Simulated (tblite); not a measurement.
## Geometry relaxation, with input and output: C₄H₁₁ClSi (part 1 of 2)

C₄H₁₁ClSi, computed with GFN2-xTB geometry optimisation, gas phase (tblite 0.8.0).

It belongs to a series of runs on one base structure; here: constitutional isomer.

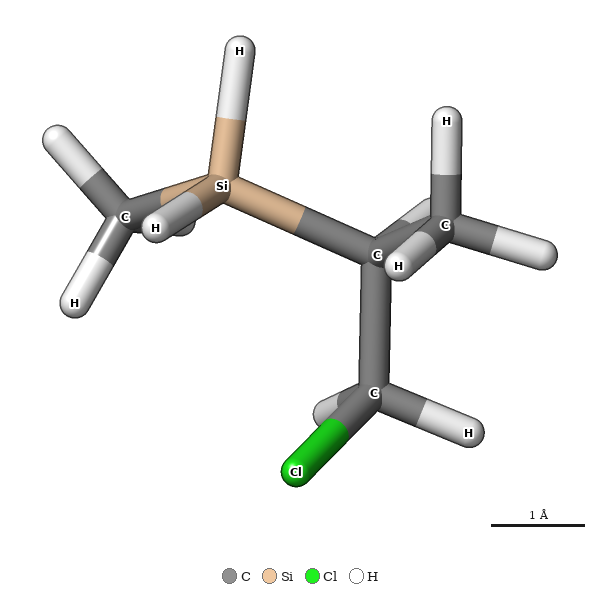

Figure 1. The structure as given in the input (stick view, seen at a tilt).

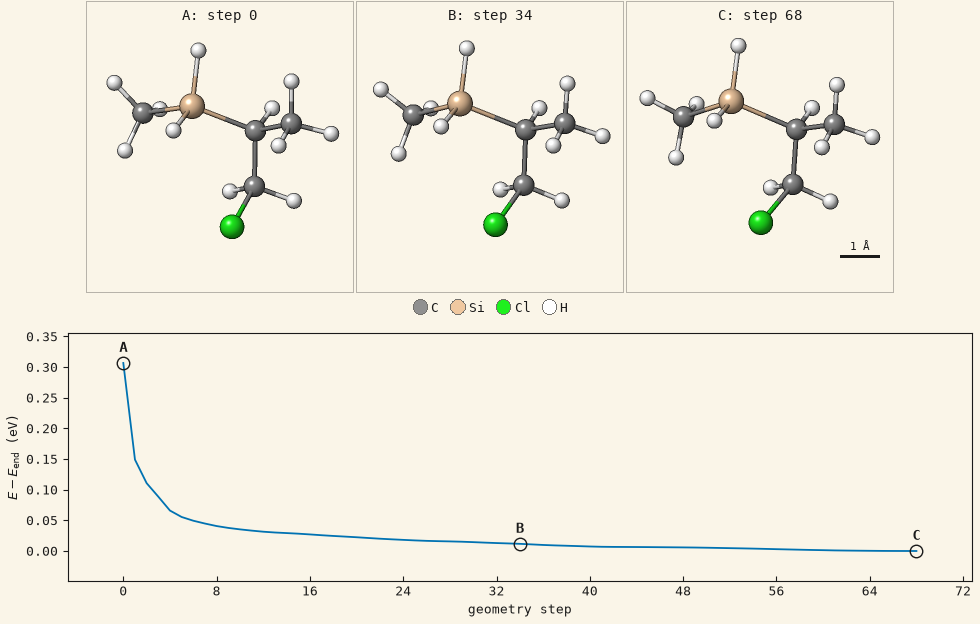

Figure 2. Frames of the relaxation (ball-and-stick view, seen at a tilt) above the curves, on which the letters mark them (steps are counted from 0).

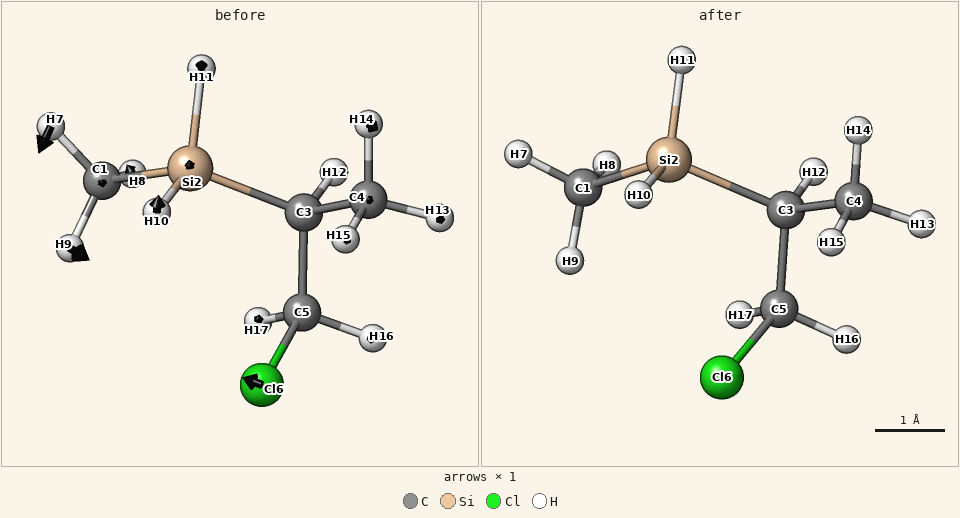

Figure 3. Before (left) and after (right) the relaxation, at one scale (ball-and-stick view, seen at a tilt). The black arrows give the displacements, at true length. The atom that moves furthest after the best rigid fit is H7 (0.44 Å). Largest moves by element: H 0.44 Å, Cl 0.33 Å, Si 0.13 Å, C 0.10 Å. Among the contacts that change: Si2–C3 1.844 → 1.920 Å, C4–H14 1.135 → 1.087 Å, C3–H12 1.130 → 1.096 Å, C4–H15 1.119 → 1.087 Å. Among the angles that change: Si2–C1–H9 105.3° → 111.7°, H8–C1–H9 113.5° → 108.0°, C1–Si2–C3 113.5° → 109.4°. After 68 geometry steps the energy has fallen by 0.307 eV. The largest force component goes from 1.4 to 0.009 eV/Å. (Atoms are counted from 1 in the order of the input.)

The input that produced these results follows, with the program's output.

## Input file
```
{"job": {"kind": "relax", "xc": "GFN2-xTB", "basis": "xTB"}, "charge": 0, "multiplicity": 1}
C      2.387100    -0.050700    -0.539700
Si     0.897000    -0.659000     0.429900
C     -0.715900    -0.149300    -0.305000
C     -1.830400    -0.680000     0.556400
C     -0.850800     1.354700    -0.450400
Cl    -0.731700     2.202200     1.105900
H      3.205900    -0.761100    -0.327500
H      2.181400    -0.010100    -1.614900
H      2.638100     0.932200    -0.101800
H      1.008200    -0.216000     1.820800
H      0.938700    -2.139000     0.360000
H     -0.863700    -0.609800    -1.326600
H     -2.839700    -0.511100     0.149000
H     -1.702200    -1.806200     0.621300
H     -1.791500    -0.252100     1.589400
H     -1.867500     1.630800    -0.840300
H     -0.070000     1.736400    -1.136500
```

The first line tells a small driver script what to run in tblite; the rest is the geometry in Å.

Command:
```bash
OMP_NUM_THREADS=1 python <driver script> task.json out
```

## What the program printed
```
step      E/eV     max force
  0    -556.06395    1.801
  1    -556.22166    0.608
  2    -556.26005    0.451
  3    -556.28209    0.356
  4    -556.30476    0.297
  5    -556.31525    0.209
  6    -556.32135    0.198
  7    -556.32596    0.178
  8    -556.33006    0.150
  9    -556.33308    0.114
 10    -556.33546    0.096
 11    -556.33749    0.112
 12    -556.33928    0.129
 13    -556.34058    0.120
 14    -556.34151    0.093
 15    -556.34249    0.082
 16    -556.34371    0.091
 17    -556.34502    0.093
 18    -556.34619    0.085
 19    -556.34724    0.091
 20    -556.34832    0.106
 21    -556.34953    0.089
 22    -556.35070    0.088
 23    -556.35169    0.074
 24    -556.35260    0.103
 25    -556.35349    0.095
 26    -556.35421    0.060
 27    -556.35470    0.046
 28    -556.35510    0.052
 29    -556.35560    0.071
 30    -556.35630    0.080
 31    -556.35709    0.081
 32    -556.35780    0.061
 33    -556.35841    0.073
 34    -556.35908    0.074
 35    -556.35997    0.091
 36    -556.36091    0.085
 37    -556.36163    0.074
 38    -556.36219    0.073
 39    -556.36278    0.064
 40    -556.36341    0.075
 41    -556.36387    0.061
 42    -556.36408    0.032
 43    -556.36418    0.025
 44    -556.36428    0.029
 45    -556.36441    0.037
 46    -556.36457    0.035
 47    -556.36473    0.031
 48    -556.36490    0.037
 49    -556.36511    0.044
 50    -556.36540    0.047
 51    -556.36575    0.049
 52    -556.36612    0.042
 53    -556.36647    0.053
 54    -556.36685    0.059
 55    -556.36730    0.055
 56    -556.36778    0.061
 57    -556.36822    0.053
 58    -556.36865    0.049
 59    -556.36907    0.047
 60    -556.36941    0.045
 61    -556.36981    0.044
 62    -556.37005    0.032
 63    -556.37025    0.041
 64    -556.37043    0.041
 65    -556.37060    0.035
 66    -556.37070    0.021
 67    -556.37074    0.013
 68    -556.37076    0.010
```

## Trajectory as extended XYZ (Å, eV, eV/Å), 28 of the 69 frames kept, from step=0 to step=68
```
17
Properties=species:S:1:pos:R:3:forces:R:3 step=0 energy=-556.06395
C     2.3871   -0.0507   -0.5397    0.2460   0.0600   0.4010
Si    0.8970   -0.6590    0.4299    1.0870  -0.9900   0.6730
C    -0.7159   -0.1493   -0.3050   -1.3130   0.3210  -1.1290
C    -1.8304   -0.6800    0.5564   -0.5850  -1.4170   0.9450
C    -0.8508    1.3547   -0.4504   -0.5970   0.2580  -0.9340
Cl   -0.7317    2.2022    1.1059    0.2270  -0.0410  -0.0510
H     3.2059   -0.7611   -0.3275   -0.2850   0.6450  -0.3580
H     2.1814   -0.0101   -1.6149    0.3820   0.1960   0.4190
H     2.6381    0.9322   -0.1018    0.1900  -0.4620  -0.7500
H     1.0082   -0.2160    1.8208   -0.0400  -0.0510   0.0230
H     0.9387   -2.1390    0.3600   -0.1040   0.1200   0.1020
H    -0.8637   -0.6098   -1.3266    0.2570   0.5670   0.7250
H    -2.8397   -0.5111    0.1490    0.4100   0.1350   0.0720
H    -1.7022   -1.8062    0.6213   -0.2580   1.2350   0.1890
H    -1.7915   -0.2521    1.5894   -0.0400  -0.4380  -0.8920
H    -1.8675    1.6308   -0.8403    0.8050  -0.1940   0.1410
H    -0.0700    1.7364   -1.1365   -0.3830   0.0570   0.4230
17
Properties=species:S:1:pos:R:3:forces:R:3 step=3 energy=-556.28209
C     2.3891   -0.0513   -0.5269   -0.0910  -0.0350   0.0840
Si    0.9173   -0.6904    0.4488   -0.1900   0.0170   0.0370
C    -0.7486   -0.1447   -0.3141    0.1980  -0.0740   0.1920
C    -1.8506   -0.7094    0.5702    0.0200   0.1510  -0.2040
C    -0.8689    1.3562   -0.4755    0.0280  -0.1020   0.1920
Cl   -0.7194    2.1975    1.0981    0.1180  -0.0480  -0.1120
H     3.2060   -0.7344   -0.3451    0.2700   0.0880  -0.1200
H     2.2014    0.0008   -1.5933    0.1100   0.0930   0.0060
H     2.6536    0.9215   -0.1376    0.2180   0.1650  -0.2280
H     1.0065   -0.2192    1.8268   -0.0120  -0.0680   0.1070
H     0.9336   -2.1453    0.3662   -0.0560  -0.2650   0.0800
H    -0.8565   -0.5880   -1.3100    0.0150   0.1070  -0.0390
H    -2.8291   -0.5066    0.1537   -0.2450   0.0480  -0.0490
H    -1.7140   -1.7778    0.6359   -0.1190  -0.2540   0.1710
H    -1.7936   -0.2715    1.5594   -0.0470  -0.0430   0.1060
H    -1.8494    1.6309   -0.8446   -0.1950   0.1220  -0.2110
H    -0.0843    1.7436   -1.1220   -0.0220   0.0980  -0.0120
17
Properties=species:S:1:pos:R:3:forces:R:3 step=5 energy=-556.31525
C     2.3854   -0.0532   -0.5167    0.1510   0.0700  -0.0490
Si    0.9124   -0.7034    0.4593    0.0170   0.0320   0.0100
C    -0.7485   -0.1482   -0.3032    0.1110  -0.0030  -0.1000
C    -1.8593   -0.7115    0.5621   -0.0230  -0.0300   0.0450
C    -0.8755    1.3509   -0.4742    0.0070   0.0860   0.0740
Cl   -0.7055    2.1924    1.0874    0.0420   0.0420   0.0520
H     3.2253   -0.7161   -0.3613    0.1670  -0.0170   0.0040
H     2.2175    0.0118   -1.5831   -0.0880  -0.0230  -0.1380
H     2.6758    0.9287   -0.1693    0.0640   0.1500   0.0150
H     1.0048   -0.2258    1.8375   -0.0160  -0.0920   0.0690
H     0.9271   -2.1666    0.3750   -0.0480  -0.0900   0.0740
H    -0.8521   -0.5714   -1.3069    0.0330  -0.0260  -0.0760
H    -2.8409   -0.5016    0.1526   -0.1590   0.0090  -0.0740
H    -1.7284   -1.7833    0.6543   -0.1400  -0.1310   0.0060
H    -1.7983   -0.2831    1.5538   -0.0840   0.0700   0.1780
H    -1.8542    1.6390   -0.8609   -0.0310  -0.0200  -0.0390
H    -0.0927    1.7533   -1.1163   -0.0030  -0.0290  -0.0520
17
Properties=species:S:1:pos:R:3:forces:R:3 step=8 energy=-556.33006
C     2.4003   -0.0463   -0.5190    0.0510   0.0280  -0.0400
Si    0.9184   -0.7073    0.4630    0.1340   0.0050  -0.0550
C    -0.7450   -0.1498   -0.3042   -0.1050  -0.0170   0.0530
C    -1.8681   -0.7144    0.5638   -0.0420   0.0040   0.0230
C    -0.8777    1.3552   -0.4699    0.0130  -0.0480  -0.0480
Cl   -0.6951    2.1952    1.0890   -0.0020   0.0310   0.0220
H     3.2496   -0.7066   -0.3688    0.0140   0.0780  -0.0210
H     2.2157    0.0133   -1.5889   -0.0270  -0.0430   0.0380
H     2.6917    0.9449   -0.1827   -0.0120  -0.0230  -0.0050
H     1.0021   -0.2401    1.8494   -0.0050  -0.0940  -0.0090
H     0.9188   -2.1815    0.3877   -0.0160   0.1010   0.0520
H    -0.8462   -0.5669   -1.3133    0.0190  -0.0160   0.0270
H    -2.8552   -0.4998    0.1471    0.1110  -0.0210   0.0290
H    -1.7515   -1.7941    0.6620   -0.1000   0.1030  -0.0430
H    -1.8108   -0.2833    1.5634   -0.0800  -0.0200  -0.0910
H    -1.8568    1.6393   -0.8694    0.0530  -0.0370   0.0860
H    -0.0973    1.7544   -1.1190   -0.0030  -0.0310  -0.0180
17
Properties=species:S:1:pos:R:3:forces:R:3 step=10 energy=-556.33546
C     2.4111   -0.0409   -0.5233   -0.0570  -0.0180   0.0210
Si    0.9292   -0.7072    0.4604   -0.0340   0.0430  -0.0240
C    -0.7481   -0.1519   -0.3019    0.0570  -0.0320   0.0700
C    -1.8740   -0.7150    0.5660    0.0220   0.0420  -0.0570
C    -0.8770    1.3543   -0.4696    0.0350  -0.0750   0.0260
Cl   -0.6909    2.1989    1.0915   -0.0070  -0.0090  -0.0520
H     3.2625   -0.6979   -0.3731    0.0160   0.0720  -0.0370
H     2.2118    0.0104   -1.5907    0.0240  -0.0170   0.0310
H     2.6976    0.9519   -0.1876   -0.0160  -0.0240  -0.0300
H     1.0007   -0.2536    1.8539    0.0160  -0.0730  -0.0450
H     0.9141   -2.1812    0.3972    0.0150   0.0870   0.0200
H    -0.8424   -0.5671   -1.3146   -0.0110  -0.0110   0.0920
H    -2.8558   -0.5002    0.1456    0.0120   0.0310  -0.0160
H    -1.7691   -1.7935    0.6617   -0.0310   0.0310  -0.0220
H    -1.8224   -0.2834    1.5638   -0.0460  -0.0060  -0.0500
H    -1.8551    1.6366   -0.8669   -0.0030  -0.0060   0.0750
H    -0.0991    1.7520   -1.1222    0.0080  -0.0330  -0.0010
17
Properties=species:S:1:pos:R:3:forces:R:3 step=13 energy=-556.34058
C     2.4152   -0.0376   -0.5250   -0.0230  -0.0010   0.0030
Si    0.9354   -0.7030    0.4571   -0.0450  -0.0040   0.0470
C    -0.7446   -0.1560   -0.2939    0.0250   0.0200  -0.0110
C    -1.8780   -0.7123    0.5629   -0.0230  -0.0050  -0.0020
C    -0.8728    1.3470   -0.4667    0.0030   0.0300   0.0230
Cl   -0.6872    2.2013    1.0882    0.0280  -0.0070  -0.0090
H     3.2761   -0.6820   -0.3809    0.0050   0.0030   0.0000
H     2.2107    0.0058   -1.5902    0.0150   0.0080  -0.0330
H     2.7001    0.9564   -0.1956   -0.0370   0.0320  -0.0210
H     1.0018   -0.2744    1.8537    0.0320   0.0030   0.0340
H     0.9120   -2.1714    0.4076    0.0330  -0.0300  -0.0230
H    -0.8399   -0.5698   -1.3051    0.0010  -0.0450   0.0220
H    -2.8561   -0.4952    0.1399   -0.0360   0.0760  -0.0860
H    -1.7882   -1.7903    0.6585    0.0280  -0.0410  -0.0090
H    -1.8384   -0.2832    1.5597   -0.0030   0.0250   0.0340
H    -1.8533    1.6320   -0.8550   -0.0170  -0.0280   0.0280
H    -0.0997    1.7447   -1.1251    0.0140  -0.0360   0.0030
17
Properties=species:S:1:pos:R:3:forces:R:3 step=15 energy=-556.34249
C     2.4141   -0.0368   -0.5253    0.0100   0.0200  -0.0260
Si    0.9343   -0.7017    0.4592    0.0500  -0.0380   0.0290
C    -0.7417   -0.1565   -0.2908   -0.0790  -0.0020   0.0040
C    -1.8811   -0.7110    0.5611   -0.0460  -0.0060   0.0250
C    -0.8708    1.3456   -0.4641   -0.0140   0.0120  -0.0210
Cl   -0.6838    2.2016    1.0861    0.0460   0.0140   0.0420
H     3.2809   -0.6753   -0.3839   -0.0320  -0.0010   0.0210
H     2.2118    0.0046   -1.5919   -0.0040   0.0040  -0.0110
H     2.6976    0.9599   -0.2004   -0.0500   0.0190  -0.0150
H     1.0049   -0.2819    1.8560    0.0300   0.0300   0.0700
H     0.9142   -2.1693    0.4095    0.0280  -0.0500  -0.0300
H    -0.8390   -0.5744   -1.2991    0.0180  -0.0320  -0.0150
H    -2.8580   -0.4874    0.1314    0.0460   0.0360  -0.0420
H    -1.7930   -1.7913    0.6564    0.0040   0.0310  -0.0150
H    -1.8447   -0.2815    1.5597   -0.0110  -0.0030  -0.0140
H    -1.8539    1.6282   -0.8478   -0.0050  -0.0220   0.0030
H    -0.0988    1.7391   -1.1259    0.0080  -0.0120  -0.0050
17
Properties=species:S:1:pos:R:3:forces:R:3 step=18 energy=-556.34619
C     2.4123   -0.0321   -0.5293   -0.0220   0.0130  -0.0050
Si    0.9382   -0.7038    0.4676    0.0450  -0.0210   0.0000
C    -0.7430   -0.1595   -0.2828    0.0360  -0.0410   0.0230
C    -1.8923   -0.7078    0.5592    0.0300   0.0290  -0.0170
C    -0.8682    1.3426   -0.4605    0.0020  -0.0510  -0.0040
Cl   -0.6690    2.2038    1.0873    0.0460  -0.0070   0.0100
H     3.2862   -0.6612   -0.3866   -0.0450   0.0100   0.0390
H     2.2128    0.0024   -1.5972   -0.0370  -0.0120   0.0110
H     2.6848    0.9706   -0.2126   -0.0410   0.0060  -0.0020
H     1.0163   -0.2933    1.8703    0.0230   0.0220  -0.0010
H     0.9232   -2.1729    0.4088    0.0250  -0.0220  -0.0240
H    -0.8344   -0.5878   -1.2885    0.0220   0.0240  -0.0050
H    -2.8563   -0.4666    0.1082    0.0380  -0.0400   0.0400
H    -1.8041   -1.7888    0.6499   -0.0650   0.0550  -0.0050
H    -1.8604   -0.2785    1.5583   -0.0390  -0.0170  -0.0250
H    -1.8566    1.6185   -0.8336    0.0130   0.0290  -0.0300
H    -0.0965    1.7262   -1.1283   -0.0330   0.0230  -0.0040
17
Properties=species:S:1:pos:R:3:forces:R:3 step=20 energy=-556.34832
C     2.4097   -0.0281   -0.5321   -0.0450  -0.0020   0.0240
Si    0.9445   -0.7073    0.4730   -0.0350  -0.0040   0.0100
C    -0.7412   -0.1641   -0.2770    0.1050   0.0090  -0.0120
C    -1.8967   -0.7041    0.5572    0.0480   0.0070  -0.0200
C    -0.8667    1.3374   -0.4588    0.0270  -0.0010   0.0310
Cl   -0.6564    2.2044    1.0890    0.0280  -0.0420  -0.0470
H     3.2856   -0.6523   -0.3847   -0.0130   0.0150   0.0300
H     2.2101    0.0002   -1.5997   -0.0450  -0.0180   0.0020
H     2.6737    0.9776   -0.2198   -0.0250   0.0180   0.0030
H     1.0250   -0.2978    1.8788    0.0210   0.0020  -0.0560
H     0.9306   -2.1772    0.4061    0.0280   0.0000  -0.0140
H    -0.8297   -0.5937   -1.2831    0.0260   0.0260   0.0080
H    -2.8524   -0.4577    0.0977   -0.0440  -0.0230   0.0160
H    -1.8158   -1.7831    0.6458   -0.0580  -0.0410   0.0130
H    -1.8726   -0.2778    1.5558   -0.0220   0.0160   0.0280
H    -1.8568    1.6150   -0.8280    0.0340   0.0190  -0.0120
H    -0.0979    1.7206   -1.1301   -0.0310   0.0190  -0.0040
17
Properties=species:S:1:pos:R:3:forces:R:3 step=23 energy=-556.35169
C     2.3996   -0.0215   -0.5337   -0.0100   0.0010   0.0200
Si    0.9511   -0.7144    0.4824   -0.0420  -0.0040  -0.0160
C    -0.7298   -0.1700   -0.2685   -0.0680   0.0260  -0.0130
C    -1.8999   -0.6984    0.5528   -0.0460  -0.0460   0.0230
C    -0.8600    1.3298   -0.4537    0.0340   0.0480  -0.0150
Cl   -0.6313    2.1999    1.0866    0.0190  -0.0190  -0.0040
H     3.2815   -0.6350   -0.3771    0.0090   0.0330   0.0040
H     2.1989   -0.0066   -1.6021   -0.0370  -0.0250   0.0290
H     2.6507    0.9908   -0.2312   -0.0220   0.0050  -0.0020
H     1.0427   -0.3043    1.8856    0.0110  -0.0060  -0.0280
H     0.9475   -2.1838    0.3995    0.0170   0.0080   0.0060
H    -0.8172   -0.6003   -1.2737    0.0400   0.0090  -0.0150
H    -2.8496   -0.4456    0.0825   -0.0190   0.0090  -0.0060
H    -1.8422   -1.7788    0.6407    0.0050  -0.0570   0.0250
H    -1.8948   -0.2748    1.5537    0.0340   0.0160   0.0000
H    -1.8515    1.6106   -0.8191    0.0300  -0.0200   0.0260
H    -0.1028    1.7145   -1.1346    0.0440   0.0220  -0.0340
17
Properties=species:S:1:pos:R:3:forces:R:3 step=25 energy=-556.35349
C     2.3925   -0.0185   -0.5323    0.0080   0.0080   0.0020
Si    0.9498   -0.7181    0.4858    0.0020   0.0010  -0.0270
C    -0.7277   -0.1709   -0.2655   -0.0910  -0.0270   0.0060
C    -1.9040   -0.6989    0.5518   -0.0480  -0.0120   0.0030
C    -0.8534    1.3296   -0.4521    0.0110  -0.0150  -0.0440
Cl   -0.6171    2.1953    1.0845    0.0290   0.0240   0.0520
H     3.2794   -0.6239   -0.3723    0.0070   0.0330  -0.0030
H     2.1897   -0.0123   -1.6005   -0.0240  -0.0220   0.0330
H     2.6368    0.9976   -0.2366   -0.0290   0.0000  -0.0040
H     1.0527   -0.3073    1.8855   -0.0020  -0.0040   0.0170
H     0.9578   -2.1863    0.3961    0.0000  -0.0020   0.0120
H    -0.8077   -0.6023   -1.2703    0.0110   0.0060  -0.0280
H    -2.8504   -0.4397    0.0752    0.0110  -0.0100   0.0160
H    -1.8549   -1.7818    0.6405    0.0260   0.0260   0.0160
H    -1.9025   -0.2719    1.5529    0.0370  -0.0180  -0.0420
H    -1.8463    1.6076   -0.8130   -0.0060   0.0060   0.0150
H    -0.1019    1.7138   -1.1396    0.0570   0.0060  -0.0240
17
Properties=species:S:1:pos:R:3:forces:R:3 step=28 energy=-556.35510
C     2.3866   -0.0149   -0.5306   -0.0070   0.0020   0.0040
Si    0.9484   -0.7212    0.4874    0.0000   0.0000   0.0180
C    -0.7312   -0.1744   -0.2632    0.0430  -0.0050  -0.0280
C    -1.9112   -0.6998    0.5500    0.0260   0.0210  -0.0280
C    -0.8464    1.3277   -0.4536   -0.0040  -0.0120   0.0170
Cl   -0.6004    2.1934    1.0865    0.0220  -0.0030  -0.0130
H     3.2796   -0.6098   -0.3685    0.0140   0.0190   0.0010
H     2.1789   -0.0199   -1.5968   -0.0070  -0.0100  -0.0060
H     2.6211    1.0051   -0.2424   -0.0280   0.0170  -0.0030
H     1.0613   -0.3116    1.8873   -0.0190  -0.0110   0.0100
H     0.9668   -2.1890    0.3948   -0.0130  -0.0020   0.0120
H    -0.7989   -0.6039   -1.2699   -0.0360  -0.0070  -0.0200
H    -2.8525   -0.4351    0.0696   -0.0360  -0.0190   0.0130
H    -1.8644   -1.7821    0.6419    0.0200   0.0190   0.0000
H    -1.9066   -0.2709    1.5490    0.0160  -0.0040  -0.0040
H    -1.8420    1.6062   -0.8059    0.0050   0.0350   0.0000
H    -0.0960    1.7122   -1.1455    0.0020  -0.0410   0.0290
```

The GFN2-xTB geometry optimisation behind this (17 atoms in its input) took 0.78 s (wall time) on one thread of Arm Neoverse N1, with a peak memory of 0.18 GiB. The host was shared with other jobs, which can slow a run.
